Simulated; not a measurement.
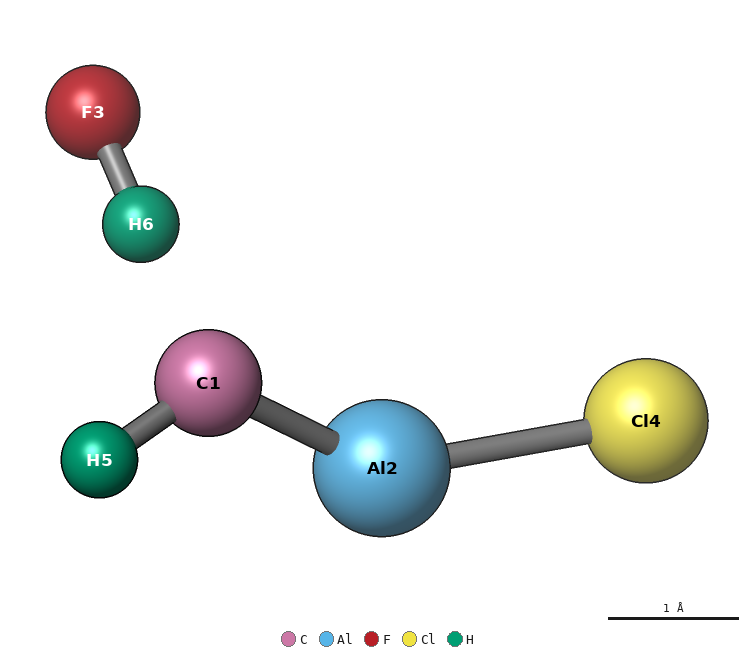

The species has charge −1 and is a spin singlet. Computed geometry: PBE0-D4/def2-TZVPD optimisation. No frequency run is at hand to confirm it as a minimum.

List the bonds and their lengths.

```tsv
bond	length (Å)
C1–Al2	1.794
C1–H5	1.095
Al2–Cl4	2.165
F3–H6	1.044
```

Run time: a run of the PBE0-D4/def2-TZVPD calculation behind this (6 atoms in its input) took 80 s of wall time on 2 threads of Arm Neoverse V2. The host was shared with other jobs. The program was a development build.
